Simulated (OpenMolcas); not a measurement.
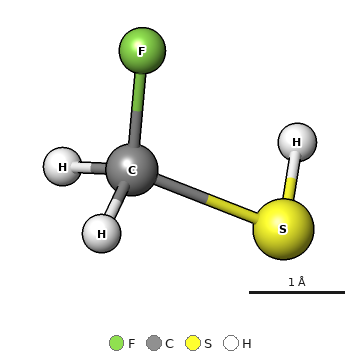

The structure (ball-and-stick view, seen at a tilt). Bond lengths as drawn: C–F 1.36 Å, C–H 1.09 Å, C–S 1.82 Å and H–S 1.33 Å.

CH3FS: single-point calculation

- system: CH3FS
- method: HF/cc-pVDZ-DK, RHF (OpenMolcas 26.06)

The geometry comes from this level: GFN2-xTB.

Input:
```
* CH3FS Hartree-Fock

&gateway
 coord
 6
 angstrom
 F        0.660330       0.135400      -1.309560
 C       -0.026920      -0.408200      -0.271110
 S       -0.806520       0.866730       0.767160
 H        0.674290      -1.000380       0.321980
 H       -0.832700      -1.023660      -0.676800
 H        0.331510       1.430100       1.168340
 basis
 cc-pVDZ-DK
 group
 NoSym
 ricd

&seward

&scf
 prorbitals
 0
```

Machine: 1 thread of Arm Neoverse V2, 24 GiB of memory available, shared host.

Launch command:
```bash
export MOLCAS_MEM=1860
pymolcas step1.input > step1.log
```

What the program printed:
```
--- Start Module: gateway ---

                                              &GATEWAY

                       available to each process: 1.9 GB of memory, 1 thread

++    Symmetry information:
      ---------------------

                    Character Table for C1

                             E
                    a        1  x, y, xy, Rz, z, xz, Ry, yz, Rx, I
--

++    Basis set information:
      ----------------------

      Basis set label: F.CC-PVDZ-DK.........

      Electronic valence basis set:
      ------------------
      Associated Effective Charge   9.000000 au
      Associated Actual Charge      9.000000 au
      Nuclear Model: Point charge

      Shell  nPrim  nBasis  Cartesian Spherical Contaminant
         s       9       3        X
         p       4       2        X
         d       1       1                 X

      Basis set label: C.CC-PVDZ-DK.........

      Electronic valence basis set:
      ------------------
      Associated Effective Charge   6.000000 au
      Associated Actual Charge      6.000000 au
      Nuclear Model: Point charge

      Shell  nPrim  nBasis  Cartesian Spherical Contaminant
         s       9       3        X
         p       4       2        X
         d       1       1                 X

      Basis set label: S.CC-PVDZ-DK.........

      Electronic valence basis set:
      ------------------
      Associated Effective Charge  16.000000 au
      Associated Actual Charge     16.000000 au
      Nuclear Model: Point charge

      Shell  nPrim  nBasis  Cartesian Spherical Contaminant
         s      12       4        X
         p       8       3        X
         d       1       1                 X

      Basis set label: H.CC-PVDZ-DK.........

      Electronic valence basis set:
      ------------------
      Associated Effective Charge   1.000000 au
      Associated Actual Charge      1.000000 au
      Nuclear Model: Point charge

      Shell  nPrim  nBasis  Cartesian Spherical Contaminant
         s       4       2        X
         p       1       1        X
--

++    Molecular structure info:
      -------------------------

                    ************************************************
                    **** Cartesian Coordinates / bohr, angstrom ****
                    ************************************************

     Center  Label                x              y              z                     x              y              z
        1      F1               1.247843       0.255869      -2.474710              0.660330       0.135400      -1.309560
        2      C2              -0.050871      -0.771386      -0.512324             -0.026920      -0.408200      -0.271110
        3      S3              -1.524102       1.637882       1.449722             -0.806520       0.866730       0.767160
        4      H4               1.274223      -1.890444       0.608454              0.674290      -1.000380       0.321980
        5      H5              -1.573575      -1.934437      -1.278967             -0.832700      -1.023660      -0.676800
        6      H6               0.626463       2.702497       2.207843              0.331510       1.430100       1.168340

                    ***************************************
                    *    InterNuclear Distances / bohr    *
                    ***************************************

               1 F1            2 C2            3 S3            4 H4            5 H5            6 H6
    1 F1       0.000000
    2 C2       2.567659        0.000000
    3 S3       4.999481        3.438693        0.000000
    4 H4       3.756761        2.065021        4.581206        0.000000
    5 H5       3.766648        2.063748        4.495515        3.416760        0.000000
    6 H6       5.319624        4.463850        2.516561        4.906399        6.204770        0.000000

                    *******************************************
                    *    InterNuclear Distances / angstrom    *
                    *******************************************

               1 F1            2 C2            3 S3            4 H4            5 H5            6 H6
    1 F1       0.000000
    2 C2       1.358746        0.000000
    3 S3       2.645611        1.819678        0.000000
    4 H4       1.987992        1.092762        2.424270        0.000000
    5 H5       1.993224        1.092088        2.378924        1.808071        0.000000
    6 H6       2.815024        2.362167        1.331707        2.596354        3.283423        0.000000

                    **************************************
                    *    Valence Bond Angles / degree    *
                    **************************************
                          Atom centers                 Phi
                      1 F1       2 C2       4 H4       107.88
                      1 F1       2 C2       5 H5       108.35
                      4 H4       2 C2       5 H5       111.70
--

            Nuclear Potential Energy            105.45250833 au

--- Stop Module: gateway /rc=_RC_ALL_IS_WELL_ ---

--- Start Module: seward ---

                                              &SEWARD

                       available to each process: 1.9 GB of memory, 1 thread

               SEWARD will generate:
                  Multipole Moment integrals up to order  2
                  Kinetic Energy integrals
                  Nuclear Attraction integrals (point charge)
                  One-Electron Hamiltonian integrals
                  Velocity integrals
                  Orbital angular momentum around ( -0.3834   0.7098  -0.0798 )
                  Velocity quadrupole around ( -0.3834   0.7098  -0.0798 )
                  RI decomposed two-electron repulsion integrals stored Cholesky style
                   - acCD auxiliary basis
                   - CD Threshold:   1.00E-04

                   Integrals are discarded if absolute value <: 1.00E-14
                   Integral cutoff threshold is set to       <: 1.00E-16

            Nuclear Potential Energy            105.45250833 au

      Basis set specifications :
      Symmetry species         a
      Basis functions           61

--- Stop Module: seward /rc=_RC_ALL_IS_WELL_ ---

--- Start Module: scf ---

                                                &SCF

                       available to each process: 1.9 GB of memory, 1 thread

++    Input section:
      --------------

      Header of the integral files:

      Cartesian coordinates in angstrom:
      -----------------------------------------------------
      No.  Label        X            Y            Z
      -----------------------------------------------------
       1   F1         0.66033000   0.13540000  -1.30956000
       2   C2        -0.02692000  -0.40820000  -0.27111000
       3   S3        -0.80652000   0.86673000   0.76716000
       4   H4         0.67429000  -1.00038000   0.32198000
       5   H5        -0.83270000  -1.02366000  -0.67680000
       6   H6         0.33151000   1.43010000   1.16834000
      -----------------------------------------------------
      Nuclear repulsion energy =  105.45250833
--

++    Orbital specifications:
      -----------------------

      Symmetry species               1
                                     a
      Frozen orbitals                0
      Occupied orbitals             17
      Secondary orbitals            44
      Deleted orbitals               0
      Total number of orbitals      61
      Number of basis functions     61
--

      Molecular charge                           0.000

++    Optimization specifications:
      ----------------------------

      SCF Algorithm: LK-RI/DF
      LK screening threshold:                     4.50E-02
      Local-Exchange (LK) algorithm.
       - the density matrix is decomposed
      The actual AO density is used
      Number of density matrices in core                 5
      Maximum number of NDDO SCF iterations            400
      Maximum number of HF SCF iterations              400
      Threshold for SCF energy change             1.00E-09
      Threshold for density matrix                1.00E-04
      Threshold for Fock matrix                   1.50E-04
      Threshold for linear dependence             1.00E-09
      Threshold at which DIIS is turned on        1.50E-01
      Maximum depth in the DIIS procedure                5
      Maximum depth in the BFGS Hessian update          30
      Threshold at which QNR/C2DIIS is turned on  7.50E-02
      Threshold for Norm(delta) (QNR/C2DIIS)      1.00E-03
      All orbitals punched on: SCFORB
--

      Input vectors read from INPORB
      Orbital file label: *Guess orbitals

++ Convergence information
                                   SCF        iterations: Energy and convergence statistics

Iter     Tot. SCF        One-elec.       Two-elec.     Energy      Max Dij or  Max Fij      DNorm      TNorm      AccCon     Time
         Energy          Energy          Energy        Change      Delta Norm                                                in Sec.
   1  -535.966009497  -948.635222930   307.216705108   0.00E+00    1.97E-01*   9.48E-02*    8.44E+00   1.29E+02   None         0.
   2  -536.250714211  -952.459223598   310.756001062  -2.85E-01*   1.02E-01*   6.48E-02*    9.40E+00   1.30E+02   EDIIS        0.
   3  -536.290750140  -951.806515639   310.063257174  -4.00E-02*   2.93E-02*   2.28E-02*    9.12E+00   1.30E+02   c2DIIS       0.
   4  -536.308214303  -951.765092074   310.004369446  -1.75E-02*   1.07E-02*   3.20E-03*    9.21E+00   1.30E+02   QNRc2DIIS    0.
   5  -536.308515410  -951.862912225   310.101888489  -3.01E-04*   6.16E-03*   1.49E-03*    9.24E+00   1.30E+02   QNRc2DIIS    0.
   6  -536.308558746  -951.829907414   310.068840343  -4.33E-05*   9.48E-04    4.10E-04*    9.25E+00   1.30E+02   QNRc2DIIS    0.
   7  -536.308561808  -951.830181631   310.069111497  -3.06E-06*   2.28E-04    6.38E-05     9.25E+00   1.30E+02   QNRc2DIIS    0.
   8  -536.308561916  -951.833141231   310.072070990  -1.08E-07*   9.86E-05    1.72E-05     9.25E+00   1.30E+02   QNRc2DIIS    0.
   9  -536.308561930  -951.832424342   310.071354087  -1.38E-08*   1.70E-05    5.79E-06     9.25E+00   1.30E+02   QNRc2DIIS    0.
  10  -536.308561931  -951.832284916   310.071214660  -6.13E-10    5.35E-06    1.71E-06     9.25E+00   1.30E+02   QNRc2DIIS    0.

       Convergence after  10 Iterations
--

 *****************************************************************************************************************************
 *                                             SCF/KS-DFT Program, Final results                                             *
 *                                                       Final Results                                                       *
 *****************************************************************************************************************************

::    Total SCF energy                               -536.3085619308
      One-electron energy                            -951.8322849155
      Two-electron energy                             310.0712146595
      Nuclear repulsion energy                        105.4525083252
      Kinetic energy (interpolated)                   544.8474633006
      Virial theorem                                    0.9843279047
      Total spin, S(S+1)                                0.0000000000
      Total spin, S                                     0.0000000000
      Max non-diagonal density matrix element           0.0000030745
      Max non-diagonal Fock matrix element              0.0000004594

      No orbitals printed

++    Molecular charges:
      ------------------

      Mulliken charges per centre
      ---------------------------

                F1      C2      S3      H4      H5      H6
      Total    9.3158  5.7892 16.1146  0.9347  0.9302  0.9156

      N-E     -0.3158  0.2108 -0.1146  0.0653  0.0698  0.0844

      Total electronic charge=   34.000000

      Total            charge=   -0.000000
--

++    Molecular properties:
      ---------------------

      Charge (e):
                      =   -0.0000
      Dipole Moment (debye):
      Origin of the operator (angstrom)=   -0.2029    0.3756   -0.0422
                   X=  3.5656E-01               Y= -1.2020E+00               Z=  1.0536E+00           Total=  1.6377E+00
      Quadrupole Moment (debye*angstrom):
      Origin of the operator (angstrom)=   -0.2029    0.3756   -0.0422
                  XX= -2.5529E+01              XY=  1.2424E+00              XZ=  3.2035E+00              YY= -2.2951E+01
                  YZ=  1.4947E+00              ZZ= -2.7328E+01
      In traceless form (debye*angstrom)
                  XX= -3.8952E-01              XY=  1.8635E+00              XZ=  4.8052E+00              YY=  3.4772E+00
                  YZ=  2.2420E+00              ZZ= -3.0877E+00
--

--- Stop Module: scf /rc=_RC_ALL_IS_WELL_ ---

.##################.
.# Happy landing! #.
.##################.

    Timing: Wall=1.56 User=1.32 System=0.20
```

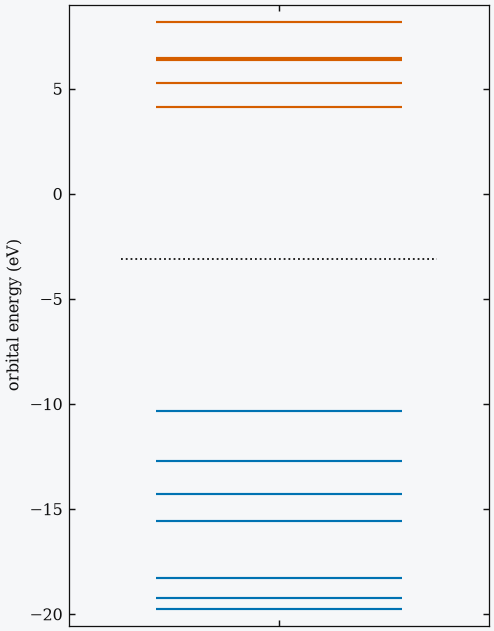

Orbital energies near the frontier; the dotted line parts filled from empty levels, and levels within 0.02 eV of each other stand side by side. Highest filled −10.34 eV, lowest empty 4.13 eV, 14.47 eV apart.

Key numbers:

- outcome: converged
- total energy: −536.308562 hartree
- basis functions: 61
- HOMO: −10.34 eV
- LUMO: 4.13 eV
- dipole moment: 1.64 debye
- wall time: 1.8 s
- peak memory: 0.081 GiB

Remarks:

These settings are looser than, or depart from, a standard set-up, so the numbers are not reference values for this system. The record of the run, not the program, notes: basis set made for a relativistic Hamiltonian, run without one.
